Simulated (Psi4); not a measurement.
**Molecular dynamics, with input and output: SiH$_{4}$O$_{3}$ (part 1 of 2)**

SiH$_{4}$O$_{3}$, computed with TPSS/pcseg-1, RKS (Psi4 1.11).

The geometry comes from this level: PBE0-D4/def2-TZVP.

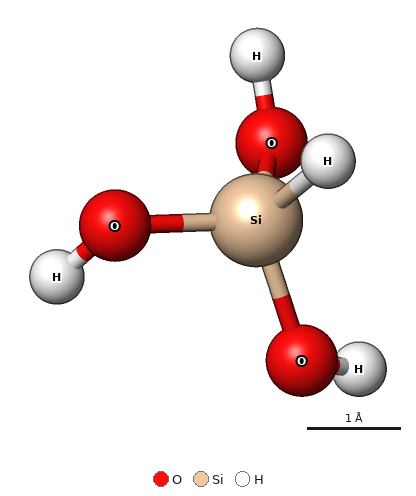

Figure 1. The structure as given in the input (ball-and-stick view, seen at an oblique angle). Bond lengths as drawn: H–O 0.96 Å, H–Si 1.48 Å and O–Si 1.63 to 1.64 Å.

**Input file (run_ase.py)**
```python
import numpy as np
from ase.calculators.psi4 import Psi4
from ase import Atoms
from ase import units
from ase.md.velocitydistribution import MaxwellBoltzmannDistribution, Stationary
from ase.md.verlet import VelocityVerlet

mol = Atoms(['O', 'Si', 'O', 'O', 'H', 'H', 'H', 'H'], positions=[
    [0.057900, 1.618800, -0.225000],
    [-0.171600, 0.082600, 0.269200],
    [1.169300, -0.861100, 0.196500],
    [-1.250800, -0.639700, -0.721300],
    [0.176800, 1.769800, -1.164500],
    [-0.642800, 0.209400, 1.662000],
    [1.894900, -0.655000, 0.786800],
    [-1.141700, -1.581700, -0.859700],
])
calc = Psi4(atoms=mol, method='tpss', basis='pcseg-1', memory='1600MB', num_threads=1, charge=0, multiplicity=1, label='psi4-calc')
mol.calc = calc

MaxwellBoltzmannDistribution(mol, temperature_K=300.0, rng=np.random.default_rng(163))
Stationary(mol)
dyn = VelocityVerlet(mol, 0.5 * units.fs)
def show():
    ep, ek = mol.get_potential_energy(), mol.get_kinetic_energy()
    print(f'step {dyn.nsteps:3d}  Epot {ep:14.6f}  Ekin {ek:9.6f}  Etot {ep + ek:14.6f} eV  T {mol.get_temperature():7.1f} K')
dyn.attach(show)
dyn.run(15)
```

Run on 1 thread of Intel Xeon (Granite Rapids), 64 GiB of memory available, shared host.

Command:
```bash
python run_ase.py
```

**The program's output**
```
gradient() will perform analytic gradient computation.

   => Loading Basis Set <=

    Name: PCSEG-1
    Role: ORBITAL
    Keyword: BASIS

         ---------------------------------------------------------
                                   SCF
                              RKS Reference
                        1 Threads,   1525 MiB Core
         ---------------------------------------------------------

  ==> Geometry <==

    Molecular point group: c1
    Full point group: C1

    Geometry (in Angstrom), charge = 0, multiplicity = 1:

       Center              X                  Y                   Z               Mass
    ------------   -----------------  -----------------  -----------------  -----------------
         O            0.085389938607     1.608393092780    -0.177773387063    15.994914619570
         SI          -0.094353581456     0.031298615224     0.363227359735    27.976926534650
         O            1.240982296502    -0.920603973171     0.234582838277    15.994914619570
         O           -1.198432987315    -0.687250957774    -0.712890157695    15.994914619570
         H            0.149635184795     1.540906653238    -1.161808457123     1.007825032230
         H           -0.706489371007     0.070169848187     1.710492265527     1.007825032230
         H            2.060188334088    -0.872433985558     0.715202233658     1.007825032230
         H           -0.914595177583    -1.616023889718    -0.934493821772     1.007825032230

  Running in c1 symmetry.

  Rotational constants: A =      0.23636  B =      0.20884  C =      0.13004 [cm^-1]
  Rotational constants: A =   7085.84388  B =   6260.94866  C =   3898.36735 [MHz]
  Nuclear repulsion =  185.824208291729661

  Charge       = 0
  Multiplicity = 1
  Electrons    = 42
  Nalpha       = 21
  Nbeta        = 21

  ==> Algorithm <==

  SCF Algorithm Type is DF.
  DIIS enabled.
  MOM disabled.
  Fractional occupation disabled.
  Guess Type is SAD.
  Energy threshold   = 1.00e-08
  Density threshold  = 1.00e-08
  Integral threshold = 1.00e-12

  ==> Primary Basis <==

  Basis Set: PCSEG-1
    Blend: PCSEG-1
    Number of shells: 38
    Number of basis functions: 80
    Number of Cartesian functions: 84
    Spherical Harmonics?: true
    Max angular momentum: 2

  ==> DFT Potential <==

   => LibXC <=

    Version 7.1.2

   => Composite Functional: TPSS <=

    TPSS Meta-GGA XC Functional

    Deriv               =              1
    GGA                 =           TRUE
    Meta                =           TRUE

    Exchange Hybrid     =          FALSE
    MP2 Hybrid          =          FALSE

   => Exchange Functionals <=

    1.0000   XC_MGGA_X_TPSS

   => Correlation Functionals <=

    1.0000   XC_MGGA_C_TPSS

   => LibXC Density Thresholds  <==

    XC_MGGA_C_TPSS:  1.00E-15
    XC_MGGA_X_TPSS:  1.00E-15

   => Molecular Quadrature <=

    Radial Scheme          =       TREUTLER
    Pruning Scheme         =           NONE
    Nuclear Scheme         =       TREUTLER

    Blocking Scheme        =         OCTREE
    BS radius alpha        =              1
    Pruning alpha          =              1
    Radial Points          =             75
    Spherical Points       =            302
    Total Points           =         173982
    Total Blocks           =           1354
    Max Points             =            256
    Max Functions          =             79
    Weights Tolerance      =       1.00E-15

   => Loading Basis Set <=

    Name: (PCSEG-1 AUX)
    Role: JKFIT
    Keyword: DF_BASIS_SCF

  ==> Integral Setup <==

  DFHelper Memory: AOs need 0.023 GiB; user supplied 0.318 GiB.
  SCF_SUBTYPE=INCORE selected. In-core MEM_DF algorithm will be used.
  Using in-core AOs.

  ==> MemDFJK: Density-Fitted J/K Matrices <==

    J tasked:                   Yes
    K tasked:                    No
    wK tasked:                   No
    Memory [MiB]:               325
    Algorithm:                 Core
    Schwarz Cutoff:           1E-12
    Mask sparsity (%):       0.4687
    Fitting Condition:        1E-10

   => Auxiliary Basis Set <=

  Basis Set: (PCSEG-1 AUX)
    Blend: DEF2-UNIVERSAL-JKFIT
    Number of shells: 137
    Number of basis functions: 431
    Number of Cartesian functions: 514
    Spherical Harmonics?: true
    Max angular momentum: 4

  Cached 100.0% of DFT collocation blocks in 0.800 [GiB].

  Minimum eigenvalue in the overlap matrix is 2.0258412560E-02.
  Reciprocal condition number of the overlap matrix is 4.6461134997E-03.
    Using symmetric orthogonalization.

  ==> Pre-Iterations <==

  SCF Guess: Superposition of Atomic Densities via on-the-fly atomic UHF (no occupation information).

   -------------------------
    Irrep   Nso     Nmo
   -------------------------
     A         80      80
   -------------------------
    Total      80      80
   -------------------------

  ==> Iterations <==

                           Total Energy        Delta E     RMS |[F,P]|

   @DF-RKS iter SAD:  -517.06493725119935   -5.17065e+02   0.00000e+00
   @DF-RKS iter   1:  -517.16109666240936   -9.61594e-02   1.48938e-02 DIIS/ADIIS
   @DF-RKS iter   2:  -515.76817113057109    1.39293e+00   2.68800e-02 DIIS/ADIIS
   @DF-RKS iter   3:  -517.68106201325304   -1.91289e+00   1.47117e-03 DIIS/ADIIS
   @DF-RKS iter   4:  -517.68473199069786   -3.66998e-03   9.97720e-04 DIIS/ADIIS
   @DF-RKS iter   5:  -517.68697674517875   -2.24475e-03   3.72147e-04 DIIS/ADIIS
   @DF-RKS iter   6:  -517.68733112539201   -3.54380e-04   4.89316e-05 DIIS
   @DF-RKS iter   7:  -517.68733797169864   -6.84631e-06   1.25827e-05 DIIS
   @DF-RKS iter   8:  -517.68733821777266   -2.46074e-07   9.41670e-06 DIIS
   @DF-RKS iter   9:  -517.68733843236953   -2.14597e-07   8.82583e-07 DIIS
   @DF-RKS iter  10:  -517.68733843431323   -1.94370e-09   7.95258e-08 DIIS
   @DF-RKS iter  11:  -517.68733843433165   -1.84173e-11   1.27714e-08 DIIS
   @DF-RKS iter  12:  -517.68733843433222   -5.68434e-13   2.06961e-09 DIIS
  Energy and wave function converged.

  ==> Post-Iterations <==

   Electrons on quadrature grid:
      Ntotal   =   42.0000312540 ; deviation = 3.125e-05

    Orbital Energies [Eh]
    ---------------------

    Doubly Occupied:

       1A    -65.729766     2A    -18.897097     3A    -18.887164
       4A    -18.879382     5A     -5.167327     6A     -3.546557
       7A     -3.546326     8A     -3.543331     9A     -0.967223
      10A     -0.940012    11A     -0.920878    12A     -0.542678
      13A     -0.484814    14A     -0.455642    15A     -0.377808
      16A     -0.354802    17A     -0.335861    18A     -0.308946
      19A     -0.298856    20A     -0.281830    21A     -0.267604

    Virtual:

      22A     -0.000767    23A      0.024432    24A      0.029134
      25A      0.077093    26A      0.080849    27A      0.108188
      28A      0.132679    29A      0.177870    30A      0.242865
      31A      0.262083    32A      0.269083    33A      0.435076
      34A      0.446612    35A      0.524998    36A      0.547317
      37A      0.570418    38A      0.623525    39A      0.765594
      40A      0.809472    41A      0.819152    42A      0.845753
      43A      0.888430    44A      0.922364    45A      0.937232
      46A      0.966835    47A      0.969497    48A      1.004834
      49A      1.043523    50A      1.105576    51A      1.386828
      52A      1.468776    53A      1.619586    54A      1.630593
      55A      1.647068    56A      1.659019    57A      1.747585
      58A      1.801588    59A      1.889276    60A      1.968169
      61A      2.008207    62A      2.187395    63A      2.260294
      64A      2.297945    65A      2.307631    66A      2.351507
      67A      2.379372    68A      2.393163    69A      2.511310
      70A      2.623075    71A      2.656356    72A      2.658077
      73A      2.668871    74A      2.704021    75A      2.774924
      76A      2.820165    77A      2.930419    78A      3.437484
      79A      3.466884    80A      3.501192

    Final Occupation by Irrep:
              A
    DOCC [    21 ]
    NA   [    21 ]
    NB   [    21 ]

  @DF-RKS Final Energy:  -517.68733843433222

   => Energetics <=

    Nuclear Repulsion Energy =            185.8242082917296614
    One-Electron Energy =               -1084.5770431334913155
    Two-Electron Energy =                 429.3795221264022075
    DFT Exchange-Correlation Energy =     -48.3140257189727151
    Empirical Dispersion Energy =           0.0000000000000000
    VV10 Nonlocal Energy =                  0.0000000000000000
    Total Energy =                       -517.6873384343322186

Computation Completed

Properties will be evaluated at   0.000000,   0.000000,   0.000000 [a0]

Properties computed using the SCF density matrix

 Multipole Moments:

 ------------------------------------------------------------------------------------
     Multipole            Electronic (a.u.)      Nuclear  (a.u.)        Total (a.u.)
 ------------------------------------------------------------------------------------

 L = 1.  Multiply by 2.5417464519 to convert [e a0] to [Debye]
 Dipole X            :          0.3121668            0.5504825            0.8626493
 Dipole Y            :          0.2693302           -0.8218333           -0.5525032
 Dipole Z            :         -0.2658415            0.3135615            0.0477201
 Magnitude           :                                                    1.0255246

 ------------------------------------------------------------------------------------

	total time  =          8 seconds =       0.13 minutes

         ------------------------------------------------------------
                                   SCF GRAD
         ------------------------------------------------------------

  ==> Geometry <==

    Molecular point group: c1
    Full point group: C1

    Geometry (in Angstrom), charge = 0, multiplicity = 1:
```

Timing: the Psi4 run behind this (8 atoms in its input) took 2.5 min (wall time) on one thread of Intel Xeon 6975P-C (Granite Rapids). The machine was shared with other jobs.
